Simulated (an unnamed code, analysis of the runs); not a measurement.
# A homologous series of junctions, from (CH2)2 chain with isocyanide ends, between Au (111) faces with adatoms, part 5 of 5

Aim: the decay constant of the conductance with molecular length.

unnamed code; DFT PBE, plane waves, PAW; relaxation of a junction, electrodes held but for their tips (the session's first sound run).

So far, conductance of the junction (G₀): step 3 (transmission between the leads, 84 atoms, molecule alkane …) 0.00110; step 6 (90 atoms, molecule alkane C4, isocyanide ends, units 4) 1.3e-4; step 9 (96 atoms, molecule alkane C6, isocyanide ends, units 6) 2.3e-5.

**11. Relaxation of the scattering region, 102 atoms, molecule alkane C8, isocyanide ends, units 8**

This step: DFT PBE, plane waves, PAW; relaxation of a junction, electrodes held but for their tips (unnamed code).

System of this step: (CH2)8 chain with isocyanide ends, between Au (111) faces with adatoms. The cell holds 102 atoms: 74 Au, 10 C, 2 N and 16 H. Its edges and angles: a = 8.825 Å, b = 8.825 Å, c = 37.916 Å, α = 90.0°, β = 90.0°, γ = 60.0°. Electrodes: Au (111) 3x3 face with an adatom; the apex atoms were set 16.637 Å apart; the free molecule is [C-]#[N+]CCCCCCCC[N+]#[C-]. Regions: lower lead, 37 atoms (37 Au); bridge, 28 atoms (10 C, 2 N and 16 H); upper lead, 37 atoms (37 Au). The structure is stacked along c, and the current runs across the ab planes.

The bridge and the electrodes' tips relax, while 72 atoms stay at the lead's spacing, so that the ends still repeat as a lead.

Input file input.yaml:

```yaml
crystal:
  lattice:
    - [8.8246926292, 0.0, 0.0]
    - [4.4123463146, 7.6424079975, 0.0]
    - [0.0, 0.0, 37.9163558952]
  atoms:
    - { symbol: Au, position: [0.722222222, 0.722222222, 0.0] }
    - { symbol: Au, position: [0.722222222, 0.055555556, 0.0] }
    - { symbol: Au, position: [0.722222222, 0.388888889, 0.0] }
    - { symbol: Au, position: [0.055555556, 0.722222222, 0.0] }
    - { symbol: Au, position: [0.055555556, 0.055555556, 0.0] }
    - { symbol: Au, position: [0.055555556, 0.388888889, 0.0] }
    - { symbol: Au, position: [0.388888889, 0.722222222, 0.0] }
    - { symbol: Au, position: [0.388888889, 0.055555556, 0.0] }
    - { symbol: Au, position: [0.388888889, 0.388888889, 0.0] }
    - { symbol: Au, position: [0.833333333, 0.833333333, 0.063344092] }
    - { symbol: Au, position: [0.833333333, 0.166666667, 0.063344092] }
    - { symbol: Au, position: [0.833333333, 0.5, 0.063344092] }
    - { symbol: Au, position: [0.166666667, 0.833333333, 0.063344092] }
    - { symbol: Au, position: [0.166666667, 0.166666667, 0.063344092] }
    - { symbol: Au, position: [0.166666667, 0.5, 0.063344092] }
    - { symbol: Au, position: [0.5, 0.833333333, 0.063344092] }
    - { symbol: Au, position: [0.5, 0.166666667, 0.063344092] }
    - { symbol: Au, position: [0.5, 0.5, 0.063344092] }
    - { symbol: Au, position: [0.944444444, 0.944444444, 0.126688183] }
    - { symbol: Au, position: [0.944444444, 0.277777778, 0.126688183] }
    - { symbol: Au, position: [0.944444444, 0.611111111, 0.126688183] }
    - { symbol: Au, position: [0.277777778, 0.944444444, 0.126688183] }
    - { symbol: Au, position: [0.277777778, 0.277777778, 0.126688183] }
    - { symbol: Au, position: [0.277777778, 0.611111111, 0.126688183] }
    - { symbol: Au, position: [0.611111111, 0.944444444, 0.126688183] }
    - { symbol: Au, position: [0.611111111, 0.277777778, 0.126688183] }
    - { symbol: Au, position: [0.611111111, 0.611111111, 0.126688183] }
    - { symbol: Au, position: [0.055555556, 0.055555556, 0.190032275] }
    - { symbol: Au, position: [0.055555556, 0.388888889, 0.190032275] }
    - { symbol: Au, position: [0.055555556, 0.722222222, 0.190032275] }
[... 7 lines left out ...]
    - { symbol: C, position: [0.540948965, 0.455368826, 0.301681118] }
    - { symbol: "N", position: [0.564520869, 0.42967729, 0.332039758] }
    - { symbol: C, position: [0.595020685, 0.39757321, 0.369119242] }
    - { symbol: C, position: [0.421470916, 0.478371708, 0.388958046] }
    - { symbol: C, position: [0.441667394, 0.436420771, 0.428450495] }
    - { symbol: C, position: [0.530693547, 0.521122892, 0.448559025] }
    - { symbol: C, position: [0.551815502, 0.478879319, 0.488096818] }
    - { symbol: C, position: [0.378087562, 0.563582821, 0.508205466] }
    - { symbol: C, position: [0.399842293, 0.521631006, 0.547697871] }
    - { symbol: C, position: [0.492595423, 0.602427419, 0.567536721] }
    - { symbol: "N", position: [0.494199272, 0.57032317, 0.604616191] }
    - { symbol: C, position: [0.496318496, 0.544631466, 0.634974816] }
    - { symbol: H, position: [0.669934667, 0.255897298, 0.373426395] }
    - { symbol: H, position: [0.674972768, 0.45324783, 0.377960548] }
    - { symbol: H, position: [0.349815174, 0.62058214, 0.385026467] }
    - { symbol: H, position: [0.33989815, 0.429591106, 0.377426252] }
    - { symbol: H, position: [0.310532775, 0.48284904, 0.439234486] }
    - { symbol: H, position: [0.515247998, 0.294189545, 0.432233056] }
    - { symbol: H, position: [0.661660064, 0.4746424, 0.437654701] }
    - { symbol: H, position: [0.457145104, 0.663372742, 0.444801435] }
    - { symbol: H, position: [0.636302634, 0.525358655, 0.499001054] }
    - { symbol: H, position: [0.62051588, 0.336629489, 0.491854395] }
    - { symbol: H, position: [0.309438423, 0.705814072, 0.504423026] }
    - { symbol: H, position: [0.293379771, 0.51715633, 0.497421477] }
    - { symbol: H, position: [0.470395699, 0.379420502, 0.551629317] }
    - { symbol: H, position: [0.269488927, 0.570412632, 0.559229736] }
    - { symbol: H, position: [0.425835047, 0.744103315, 0.563229631] }
    - { symbol: H, position: [0.628222289, 0.546751323, 0.558695409] }
[... 29 lines left out ...]
    - { symbol: Au, position: [0.611111111, 0.944444444, 0.936655908] }
    - { symbol: Au, position: [0.611111111, 0.277777778, 0.936655908] }
    - { symbol: Au, position: [0.944444444, 0.611111111, 0.936655908] }
    - { symbol: Au, position: [0.944444444, 0.944444444, 0.936655908] }
    - { symbol: Au, position: [0.944444444, 0.277777778, 0.936655908] }
    - { symbol: Au, position: [0.277777778, 0.611111111, 0.936655908] }
    - { symbol: Au, position: [0.277777778, 0.944444444, 0.936655908] }
    - { symbol: Au, position: [0.277777778, 0.277777778, 0.936655908] }
kpoints:
  mp_grid: { grid: [2, 2, 1] }
scf:
  occupations: { method: fermi_dirac, width: 0.1 }
hamiltonian:
  xc: pbe
relax:
  constraints:
    - { sites: [0, 1, 2, 3, 4, 5, 6, 7, 8, 9, 10, 11, 12, 13, 14, 15, 16, 17, 18, 19, 20, 21, 22, 23, 24, 25, 26, 27, 28, 29, 30, 31, 32, 33, 34, 35, 66, 67, 68, 69, 70, 71, 72, 73, 74, 75, 76, 77, 78, 79, 80, 81, 82, 83, 84, 85, 86, 87, 88, 89, 90, 91, 92, 93, 94, 95, 96, 97, 98, 99, 100, 101] }
  f_tol: 0.05
  max_steps: 35
```

Command:

```console
$ dft run input.yaml --threads 16 --pin off --max-ram 61440MiB --backend cuda --events-out ev --progress --plain --runs-dir out --max-vram 78GiB
```

Numbers of over 12 decimals in the logs are rounded to 6 here.

The program printed:

```text
[...]
SCF 1 converged in 8 iterations: F = -976574.352268 eV  dr2 = 1.22e-5
[...]
relax step   1: F+E_penalty+E_count = -976574.35226825 eV  Δ(F+E_penalty+E_count) = +0.000e0 eV  max|allowed force component| = 1.177e0 eV/Å  Δτ_max = 0.0000 Å  (8 SCF iters, dr2 threshold 6.25e-5 eV, accepted)
[...]
- { symbol: Au, position: [0.277778, 0.611111, 0.746624] }
    - { symbol: Au, position: [0.277778, 0.944444, 0.746624] }
    - { symbol: Au, position: [0.611111, 0.277778, 0.746624] }
    - { symbol: Au, position: [0.611111111, 0.611111, 0.746624] }
    - { symbol: Au, position: [0.611111, 0.944444, 0.746624] }
    - { symbol: Au, position: [0.944444, 0.277778, 0.746624] }
[...]
- { symbol: Au, position: [0.944444, 0.277778, 0.936656] }
    - { symbol: Au, position: [0.277778, 0.611111, 0.936656] }
    - { symbol: Au, position: [0.277778, 0.944444, 0.936656] }
    - { symbol: Au, position: [0.277778, 0.277778, 0.936656] }
[key lines of the parts left out:]
SCF converged after 7 iterations
```

Run time: 13 s. Hardware: 1 × NVIDIA GB200 with 16 threads of Arm Neoverse V2, shared host; peak memory 2 GiB.

The steps of the relaxation:

| step | energy less that of the first step (eV) | largest force component (eV/Å) |
| --- | --- | --- |
| 1 | 0.0000 | 1.1770 |
| 2 | -0.1099 | 0.6144 |
| 3 | -0.1461 | 0.1391 |
| 4 | -0.0883 | 1.0760 |
| 5 | -0.1527 | 0.1344 |
| 6 | -0.1562 | 0.0110 |

Relaxation step 4 was tried and not accepted.

The atoms that moved most (Å):

| atom | dx | dy | dz | length |
| --- | --- | --- | --- | --- |
| C49 | -0.072 | -0.170 | 0.079 | 0.201 |
| C38 | -0.072 | 0.170 | -0.079 | 0.201 |
| N48 | -0.060 | -0.165 | 0.075 | 0.191 |
| N39 | -0.060 | 0.165 | -0.075 | 0.191 |
| H64 | -0.059 | -0.106 | 0.146 | 0.190 |
| H50 | -0.059 | 0.106 | -0.146 | 0.190 |
| C47 | -0.057 | -0.119 | 0.098 | 0.165 |
| C40 | -0.057 | 0.119 | -0.098 | 0.165 |

The largest force component on a free atom ends at 0.011 eV/Å, under the limit of 0.05. The apex atoms end 16.69 Å apart, and their nearest bridge atoms lie at 1.96 Å (Au–C) and 1.96 Å (Au–C).

**12. The open system, 102 atoms, molecule alkane C8, isocyanide ends, units 8**

This step: DFT PBE, plane waves, PAW; transmission of a junction between electrodes (unnamed code).

The transmission is computed for this geometry in the same way.

Input file input.yaml:

```yaml
crystal:
  lattice:
    - [8.8246926292, 0.0, 0.0]
    - [4.4123463146, 7.6424079975, 0.0]
    - [0.0, 0.0, 37.9163558952]
  atoms:
    - { symbol: Au, position: [0.722222222, 0.722222222, 2.5e-09] }
    - { symbol: Au, position: [0.722222222, 0.055555556, 2.5e-09] }
    - { symbol: Au, position: [0.722222222, 0.388888889, 2.5e-09] }
    - { symbol: Au, position: [0.055555556, 0.722222222, 2.5e-09] }
    - { symbol: Au, position: [0.0555555555, 0.055555556, 2.5e-09] }
    - { symbol: Au, position: [0.0555555555, 0.388888889, 2.5e-09] }
    - { symbol: Au, position: [0.388888889, 0.722222222, 2.5e-09] }
    - { symbol: Au, position: [0.3888888885, 0.055555556, 2.5e-09] }
    - { symbol: Au, position: [0.388888889, 0.388888889, 2.5e-09] }
    - { symbol: Au, position: [0.8333333335, 0.833333333, 0.063344094] }
    - { symbol: Au, position: [0.833333333, 0.166666667, 0.063344094] }
    - { symbol: Au, position: [0.833333333, 0.5, 0.063344094] }
    - { symbol: Au, position: [0.166666667, 0.833333333, 0.063344094] }
    - { symbol: Au, position: [0.1666666665, 0.166666667, 0.063344094] }
    - { symbol: Au, position: [0.166666667, 0.5, 0.063344094] }
    - { symbol: Au, position: [0.5, 0.833333333, 0.063344094] }
    - { symbol: Au, position: [0.5, 0.166666667, 0.063344094] }
    - { symbol: Au, position: [0.5, 0.5, 0.063344094] }
    - { symbol: Au, position: [0.9444444445, 0.944444444, 0.1266881855] }
    - { symbol: Au, position: [0.944444444, 0.277777778, 0.1266881855] }
    - { symbol: Au, position: [0.9444444445, 0.611111111, 0.1266881855] }
    - { symbol: Au, position: [0.277777778, 0.944444444, 0.1266881855] }
    - { symbol: Au, position: [0.277777778, 0.277777778, 0.1266881855] }
    - { symbol: Au, position: [0.277777778, 0.611111111, 0.1266881855] }
    - { symbol: Au, position: [0.6111111115, 0.944444444, 0.1266881855] }
    - { symbol: Au, position: [0.611111111, 0.277777778, 0.1266881855] }
    - { symbol: Au, position: [0.611111111, 0.611111111, 0.1266881855] }
    - { symbol: Au, position: [0.0555555555, 0.055555556, 0.190032277] }
    - { symbol: Au, position: [0.0555555555, 0.388888889, 0.190032277] }
    - { symbol: Au, position: [0.055555556, 0.722222222, 0.190032277] }
[... 7 lines left out ...]
    - { symbol: C, position: [0.5216522619, 0.4775728704, 0.2995970224] }
    - { symbol: "N", position: [0.5470031948, 0.4512171744, 0.3300545879] }
    - { symbol: C, position: [0.5807550816, 0.4131733671, 0.3665247929] }
    - { symbol: C, position: [0.4113836643, 0.4894398308, 0.3882741297] }
    - { symbol: C, position: [0.4419482316, 0.4395133124, 0.4274665871] }
    - { symbol: C, position: [0.5302845346, 0.5225232825, 0.4485561272] }
    - { symbol: C, position: [0.5528078171, 0.4774767175, 0.4880997859] }
    - { symbol: C, position: [0.381461544, 0.5604866876, 0.5091893259] }
    - { symbol: C, position: [0.400823495, 0.5105601692, 0.5483817834] }
    - { symbol: C, position: [0.4939284487, 0.5868266329, 0.5701311202] }
    - { symbol: "N", position: [0.4982203692, 0.5487828256, 0.6066013252] }
    - { symbol: C, position: [0.4992251323, 0.5224271296, 0.6370588907] }
    - { symbol: H, position: [0.6562459126, 0.2698269232, 0.3695815156] }
    - { symbol: H, position: [0.6648644443, 0.4647817346, 0.3754600894] }
    - { symbol: H, position: [0.3398527773, 0.632691326, 0.3853142194] }
    - { symbol: H, position: [0.3282863892, 0.4424388392, 0.376648016] }
    - { symbol: H, position: [0.3138757071, 0.4775950484, 0.4392623355] }
    - { symbol: H, position: [0.5200585296, 0.2957990422, 0.4299729018] }
    - { symbol: H, position: [0.6603069137, 0.4811103685, 0.4373065288] }
    - { symbol: H, position: [0.4541063525, 0.6659601549, 0.4453597856] }
    - { symbol: H, position: [0.6414172822, 0.5188896315, 0.4993493843] }
    - { symbol: H, position: [0.6200665074, 0.3340398451, 0.4912961275] }
    - { symbol: H, position: [0.3158575718, 0.7042009578, 0.5066830113] }
    - { symbol: H, position: [0.2914707556, 0.5224049516, 0.4973935776] }
    - { symbol: H, position: [0.4725441033, 0.367308674, 0.5513416937] }
    - { symbol: H, position: [0.2707252284, 0.5575611608, 0.5600078971] }
    - { symbol: H, position: [0.4260728358, 0.7301730768, 0.5670743975] }
    - { symbol: H, position: [0.6296461789, 0.5352182654, 0.5611958237] }
[... 29 lines left out ...]
    - { symbol: Au, position: [0.6111111115, 0.944444444, 0.9366559105] }
    - { symbol: Au, position: [0.611111111, 0.277777778, 0.9366559105] }
    - { symbol: Au, position: [0.9444444445, 0.611111111, 0.9366559105] }
    - { symbol: Au, position: [0.9444444445, 0.944444444, 0.9366559105] }
    - { symbol: Au, position: [0.944444444, 0.277777778, 0.9366559105] }
    - { symbol: Au, position: [0.277777778, 0.611111111, 0.9366559105] }
    - { symbol: Au, position: [0.277777778, 0.944444444, 0.9366559105] }
    - { symbol: Au, position: [0.277777778, 0.277777778, 0.9366559105] }
kpoints:
  mp_grid: { grid: [4, 4, 1] }
scf:
  occupations: { method: fermi_dirac, width: 0.1 }
hamiltonian:
  xc: pbe
output:
  transmission: { leads: [[93, 0]], e_range: [-0.7, 0.7], de: 0.035, kmesh: [4, 4] }
  dos: { projected: true, e_range: [-5, 4] }
  write_potential: true
  write_density: true
  volumetric_format: npy
```

The program printed:

```text
[...]
Crystal: 102 atoms, lattice volume = 2557.151 Å³
Basis set: ecut = 420 eV, 50029 PW (Γ)
Bands: 884, of which v1, the nominal top of the filled ones, is band 736 counted from 1 (735 counted from 0)
Symmetry: 2 space group operations
[...]
k-points: 7 of 16 (time reversal used)
[...]
transmission: 504 of 560 steps passed
[...]
SCF converged after 9 iterations
[...]
--- Transmission ---
  basis      : 595 plane waves across, 56 finite elements along
  points     : 10, standing for a mesh of 4 x 4
  on the GPU : 10 of these points
[...]
filled         : 0.9 meV under the level at which it is neutral
    channels       : 7.687500e0 a spin
[...]
junction   : crystal 0 to crystal 0, -0.50 to 35.01 Å
    transmission   : 6.589163e-7 a spin
[...]
resistance     : 1.3039e4 Ω µm² beyond half of each lead's own
```

Run time: 3.7 min. Hardware: 1 × NVIDIA GB200 with 16 threads; peak memory 18 GiB.

The conductance is 6.7e-7 G₀. The conductance is 0.029 times that of the last run that gave one. This chain holds gauche bonds, so it is not the stretched conformer. The lead's Hamiltonian steps by 21.5 meV, which the program lets pass, though it counts in the error estimate. The largest term of the program's error estimate is over 1000 %, from band edges of the leads and from resonances.

**13. Side by side**

Times are for 1 × NVIDIA GB200 with 16 threads of Arm Neoverse V2, shared host. The runs compared:

| no. | molecule | units | transmission at the Fermi level (a spin, zone mean) | potential step in the lower lead (meV) | junction conductance (S/m²) | conductance of the junction (G₀) | resistance-area product beyond the leads (Ω um²) | time | memory (GiB) |
| --- | --- | --- | --- | --- | --- | --- | --- | --- | --- |
| 1 | alkane C2, isocyanide ends | 2 | 0.001088 | 21 | 1.26e11 | 0.001098 | 7.928 | 4 min | 18 |
| 2 | alkane C4, isocyanide ends | 4 | 1.30e-4 | 21.6 | 1.51e10 | 1.31e-4 | 66.21 | 3.2 min | 19 |
| 3 | alkane C6, isocyanide ends | 6 | 2.31e-5 | 21.9 | 2.68e9 | 2.33e-5 | 373.8 | 3.9 min | 19 |
| 4 | alkane C8, isocyanide ends | 8 | 6.59e-7 | 21.5 | 76695000 | 6.68e-7 | 13039 | 3.7 min | 18 |

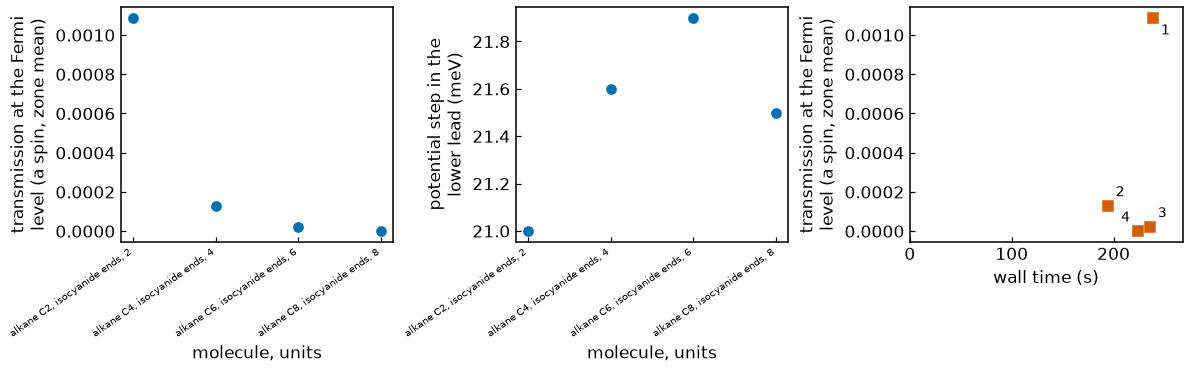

The series as plots; the last panel sets the first result against cost, with the runs numbered as in the table.

The runs together. Table of transmission by energy, zero at the Fermi level:

| energy (eV) | alkane C2, isocyanide ends, 2 | alkane C4, isocyanide ends, 4 | alkane C6, isocyanide ends, 6 | alkane C8, isocyanide ends, 8 |
| --- | --- | --- | --- | --- |
| -0.700 | 3.2e-4 | 4.1e-5 | 5.9e-6 | 1.9e-7 |
| -0.595 | 3.7e-4 | 4.8e-5 | 6.8e-6 | 2.4e-7 |
| -0.490 | 4.8e-4 | 5.9e-5 | 8.1e-6 | 3.8e-7 |
| -0.385 | 6.2e-4 | 7.7e-5 | 1.0e-5 | 7.1e-7 |
| -0.315 | 5.8e-4 | 7.2e-5 | 1.1e-5 | 3.8e-7 |
| -0.210 | 6.8e-4 | 8.3e-5 | 1.4e-5 | 4.2e-7 |
| -0.105 | 8.5e-4 | 1.0e-4 | 1.8e-5 | 5.2e-7 |
| 0.000 | 0.00109 | 1.3e-4 | 2.3e-5 | 6.6e-7 |
| 0.105 | 0.00142 | 1.7e-4 | 3.1e-5 | 8.9e-7 |
| 0.210 | 0.00198 | 2.4e-4 | 4.3e-5 | 1.4e-6 |
| 0.280 | 0.00307 | 4.4e-4 | 5.9e-5 | 4.9e-6 |
| 0.315 | 0.00244 | 2.8e-4 | 5.5e-5 | 1.9e-6 |
| 0.385 | 0.00250 | 2.6e-4 | 6.3e-5 | 1.1e-6 |
| 0.490 | 0.00339 | 3.4e-4 | 9.0e-5 | 1.4e-6 |
| 0.595 | 0.00487 | 4.9e-4 | 1.3e-4 | 2.0e-6 |
| 0.700 | 0.00722 | 7.1e-4 | 2.1e-4 | 3.6e-6 |

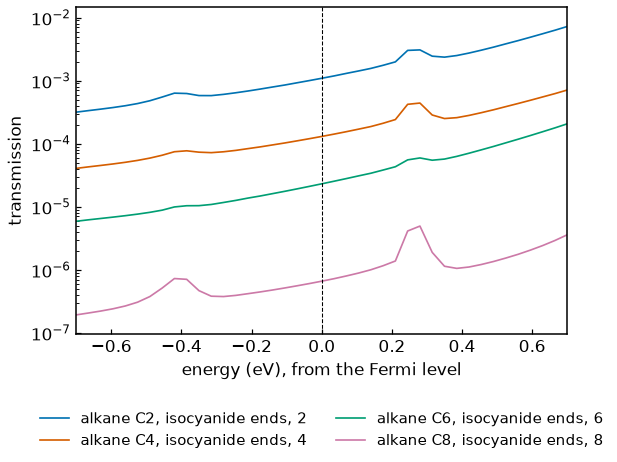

Transmission against energy.

**14. Conductance and thermopower from T(E), 102 atoms**

This step: Landauer integrals over the computed T(E), interpolated linearly between its energies (analysis of the runs above).

T(E) held rigid; rough near sharp steps of T(E). Table of thermopower at 300 K by shift of the leads' level:

| shift of the leads' level (eV) | thermopower at 300 K (μV/K) |
| --- | --- |
| -0.350 | 28.1 |
| -0.300 | 17.5 |
| -0.250 | -2.43 |
| -0.200 | -11.5 |
| -0.150 | -14.6 |
| -0.100 | -16.3 |
| -0.050 | -17.7 |
| 0.000 | -19.9 |
| 0.050 | -24.1 |
| 0.100 | -34.9 |
| 0.150 | -59.0 |
| 0.200 | -72.5 |
| 0.250 | -25.0 |
| 0.300 | 43.2 |
| 0.350 | 66.7 |

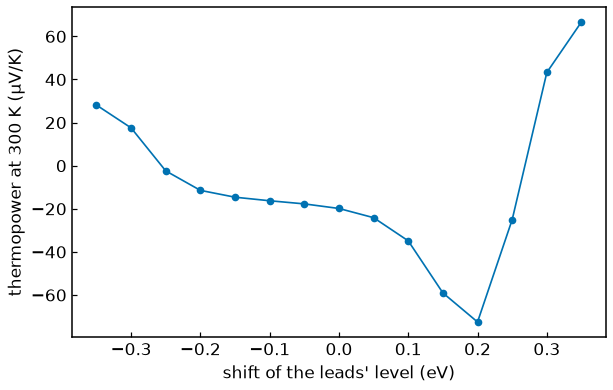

Thermopower at 300 K against shift of the leads' level.

The thermopower is -19.9 μV/K. The Lorenz ratio is 1.04, where the Wiedemann-Franz law gives 1. These values rest on a semilocal level alignment and on the mesh across the current. Moving the level by up to 0.1 eV either way gives -35 to -16 μV/K.

**15. What came out**

```json
{
  "conductance, (CH2)2 chain with isocyanide ends": "0.00110 G₀ (one error term of 51 %, so a rough value at best)",
  "thermopower, (CH2)2 chain with isocyanide ends": "-18.1 μV/K (rough, as the conductance is)",
  "conductance, (CH2)4 chain with isocyanide ends": "1.3e-4 G₀ (one error term of 159 %, so a rough value at best)",
  "thermopower, (CH2)4 chain with isocyanide ends": "-17.9 μV/K (rough, as the conductance is)",
  "conductance, (CH2)6 chain with isocyanide ends": "2.3e-5 G₀ (one error term of 820 %, so a rough value at best)",
  "thermopower, (CH2)6 chain with isocyanide ends": "-19.8 μV/K (rough, as the conductance is)",
  "conductance, (CH2)8 chain with isocyanide ends": "6.7e-7 G₀ (one error term of 27882 %, so a rough value at best)",
  "thermopower, (CH2)8 chain with isocyanide ends": "-19.9 μV/K (rough, as the conductance is)"
}
```

Semilocal functionals put a molecule's frontier levels too near the Fermi level, so conductances off resonance usually come out too high. The mesh of 4 × 4 points across the current is coarse: where the lead's channel count steps, T(E) can show bumps that belong to the mesh. Transport is coherent and elastic here: the atoms are frozen, so scattering by vibrations plays no part. The (CH2)8 chain with isocyanide ends is not all-trans: 3 backbone bonds are gauche, so it is another conformer than a stretched chain, and no decay constant is fitted. Spin-orbit coupling is left out, which matters for the bands of heavy atoms. One term of the program's error estimate for a conductance, of a junction or of the perfect wire, exceeds 1000 % in this session.

[Logs are printed without paths, hosts, clocks, repeated set-up lines and the standing remarks that a program may print on its own settings, such as how far it seeks lower states.]

[Hosts, paths, dates, database ids (printed as entryN), source tags and the programs' standing remarks are cut or masked in the printed files.]
